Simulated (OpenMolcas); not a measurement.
# CH (SMILES [CH]): levels of theory compared

Aim: a comparison of 3 runs (U-r2SCAN/6-31G*, UM06-2X/6-31G*, UPBE0/6-31G*) of CH. 

The results are computed with OpenMolcas 26.06.

## (1) The molecule

CH has 2 atoms, charge 0, and is taken as a doublet. As SMILES, `[CH]`. The C1–H2 distance was set to 1.393 Å, away from the relaxed value.

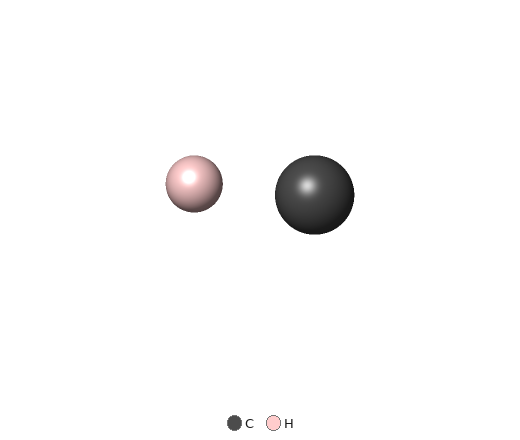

Viewed from a chosen angle; carbon dark grey, hydrogen pink.

## (2) The energy at U-r2SCAN/6-31G(d) (spherical functions) (run 1)

input.xyz reads:

```xyz
2

C      0.000000     0.000000    -0.278560
H      0.000000     0.000000     1.114340
```

run.inp reads:

```
* CH Kohn-Sham DFT
&GATEWAY
BasLib
$CurrDir
Coord
input.xyz
Basis
6-31Gs
Group
NoSym
&SEWARD
GridInput
Grid=UltraFine
End of Grid
&SCF
UHF
Spin
2
KSDFT
2
1.0 MGGA_X_R2SCAN
1.0 MGGA_C_R2SCAN
Thresholds
1e-10 1e-07 1e-07 1e-05
PrOrbitals
1 1
```

The basis set 6-31G* is read from a file made from the Basis Set Exchange's data (not shown).

Started as:

```console
$ export MOLCAS_MEM=1860
$ pymolcas run.inp > run.log
```

Log:

```text
--- Start Module: gateway ---
[...]
--- Stop Module: gateway /rc=_RC_ALL_IS_WELL_ ---
--- Start Module: seward ---
[...]
      Basis functions           16
--- Stop Module: seward /rc=_RC_ALL_IS_WELL_ ---
--- Start Module: scf ---
[...]
       Convergence after  26 Iterations
[...]
::    Total KS-DFT energy                             -38.4228889818
[...]
      Total spin, S                                     0.5028287412
[...]
      Total electronic charge=    7.000000
      Total            charge=   -0.000000
[...]
      Dipole Moment (debye):
      Origin of the operator (angstrom)=    0.0000    0.0000   -0.1706
                   X= -1.6419E-10               Y=  1.6323E-10               Z=  8.2130E-01           Total=  8.2130E-01
      Quadrupole Moment (debye*angstrom):
[...]
--- Stop Module: scf /rc=_RC_ALL_IS_WELL_ ---
[...]
```

It took 8.1 s on 1 thread of Arm Neoverse V1, shared host; peak memory 0.37 GiB.

## (3) The energy at UM06-2X/6-31G(d) (spherical functions) (run 2)

input.xyz is that of step 2.

run.input reads:

```
* CH Kohn-Sham DFT
>>> EXPORT MOLCAS_PRINT=2

&GATEWAY
 BasLib=$CurrDir
 Coord=input.xyz
 Basis=6-31Gs
 Group=NoSym

&SEWARD
 GridInput
 Grid=UltraFine
 End of Grid

&SCF
 UHF
 Spin=2
 KSDFT=M062X
 Thresholds=1e-10 1e-07 1e-07 1e-05
 PrOrbitals=1 1
```

The basis set 6-31G* is read from a file made from the Basis Set Exchange's data (not shown).

Started as:

```console
$ export MOLCAS_MEM=1860
$ pymolcas run.input > run.log
```

Log:

```text
--- Start Module: gateway ---
[...]
--- Stop Module: gateway /rc=_RC_ALL_IS_WELL_ ---
--- Start Module: seward ---
[...]
      Basis functions           16
--- Stop Module: seward /rc=_RC_ALL_IS_WELL_ ---
--- Start Module: scf ---
[...]
       Convergence after  77 Iterations
[...]
::    Total KS-DFT energy                             -38.4302753259
[...]
      Total spin, S                                     0.5022394883
[...]
      Total electronic charge=    7.000000
      Total            charge=   -0.000000
[...]
      Dipole Moment (debye):
      Origin of the operator (angstrom)=    0.0000    0.0000   -0.1706
                   X=  3.2349E-08               Y= -2.8198E-09               Z=  8.3066E-01           Total=  8.3066E-01
      Quadrupole Moment (debye*angstrom):
[...]
--- Stop Module: scf /rc=_RC_ALL_IS_WELL_ ---
[...]
```

It took 21 s on 1 thread of Arm Neoverse V1, shared host; peak memory 0.37 GiB.

## (4) The energy at UPBE0/6-31G(d) (spherical functions) (run 3)

input.xyz is that of step 3.

run.inp reads:

```
* CH Kohn-Sham DFT
&GATEWAY
BasLib=$CurrDir
Coord=input.xyz
Basis=6-31Gs
Group=NoSym
&SEWARD
GridInput
Grid=UltraFine
End of Grid
&SCF
UHF
Spin=2
KSDFT=PBE0
Thresholds=1e-10 1e-07 1e-07 1e-05
PrOrbitals=1 1
```

The basis set 6-31G* is read from a file made from the Basis Set Exchange's data (not shown).

Started as:

```console
$ export MOLCAS_MEM=1860
$ pymolcas run.inp > run.log
```

Log:

```text
--- Start Module: gateway ---
[...]
--- Stop Module: gateway /rc=_RC_ALL_IS_WELL_ ---
--- Start Module: seward ---
[...]
      Basis functions           16
--- Stop Module: seward /rc=_RC_ALL_IS_WELL_ ---
--- Start Module: scf ---
[...]
       Convergence after  11 Iterations
[...]
::    Total KS-DFT energy                             -38.3987720708
[...]
      Total spin, S                                     0.5016654514
[...]
      Total electronic charge=    7.000000
      Total            charge=   -0.000000
[...]
      Dipole Moment (debye):
      Origin of the operator (angstrom)=    0.0000    0.0000   -0.1706
                   X=  3.1541E-16               Y= -1.0639E-15               Z=  8.5708E-01           Total=  8.5708E-01
      Quadrupole Moment (debye*angstrom):
[...]
--- Stop Module: scf /rc=_RC_ALL_IS_WELL_ ---
[...]
```

Run time: 3.6 s. Hardware: 1 thread of Arm Neoverse V1, shared host; peak memory 0.37 GiB.

## (5) Overview of the runs

```csv
run,level,energy (Eh),dipole moment (D),HOMO energy (eV),LUMO energy (eV),wall time
1,U-r2SCAN/6-31G* (spherical functions),-38.422889,0.82,-6.18,-4.65,8.1 s
2,UM06-2X/6-31G* (spherical functions),-38.430275,0.83,-8.35,-2.22,21 s
3,UPBE0/6-31G* (spherical functions),-38.398772,0.86,-7.27,-3.57,3.6 s
```

## (6) Outcome

```
                                 quantity         value
                      run 3: total energy  -38.39877 Eh
                     run 3: dipole moment        0.86 D
run 3: HOMO energy (highest over α and β)      -7.27 eV
 run 3: LUMO energy (lowest over α and β)      -3.57 eV
                              run 3: ⟨S²⟩         0.753
```

The dipole moment runs from 0.82 D (U-r2SCAN/6-31G*) to 0.86 D (UPBE0/6-31G*). Totals of different functionals can't be ranked against each other. All runs together took 33 s, the longest 21 s.
